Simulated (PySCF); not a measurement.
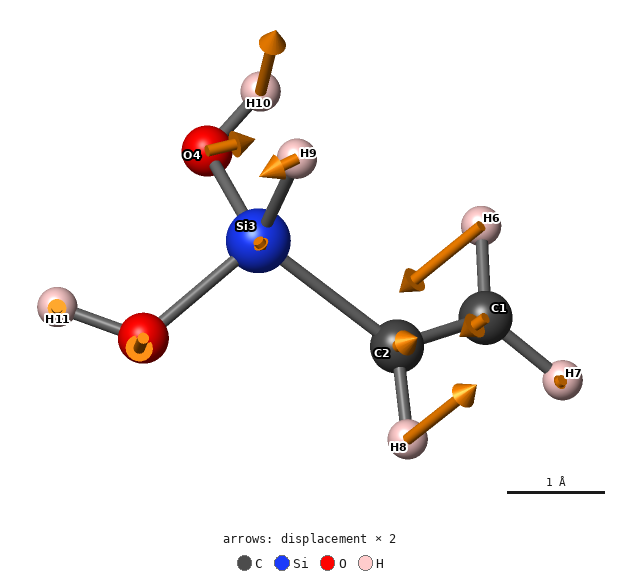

This is a relaxation of C₂H₆O₂Si. The starting structure is drawn; orange arrows show the displacements, magnified 2 times. The two geometries are superimposed by the best rigid fit.

Style: ball-and-stick. Shown at a tilt.

The start comes from GFN2-xTB. Its atoms were then displaced at random by about 0.01 Å.

The calculation used PySCF, PBE0-D3(BJ)/def2-SVP geometry optimisation, gas phase. 

Question: Atoms of which element are displaced furthest, and by how much?

Answer: Hydrogen: up to 0.63 Å, against 0.31 Å for oxygen.

Question: What happened in the run?

Answer: The energy falls by 4.93 kcal/mol in 8 geometry steps. The atom that moves furthest after the best rigid fit is an H atom (0.63 Å). By element the largest moves are H 0.63 Å, O 0.31 Å, C 0.20 Å, Si 0.07 Å. Some distances before and after: O–Si 1.605 → 1.667 Å, C–Si 1.894 → 1.854 Å, O–Si 1.620 → 1.655 Å, C–H 1.075 → 1.096 Å. Bond angles that change, for instance: Si–O–H 122.8° → 116.4°, C–C–Si 126.5° → 121.0°, C–C–H 115.6° → 118.8°. Among other motions, groups turn about O–Si by about 35°, C–Si by about 30°, O–Si by about 25°.

Timing: the PBE0-D3(BJ)/def2-SVP geometry optimisation behind this (11 atoms in its input) needed 32 s of wall time on one thread of Arm Neoverse V1, with a peak memory of 0.43 GiB. The host was shared with other jobs.
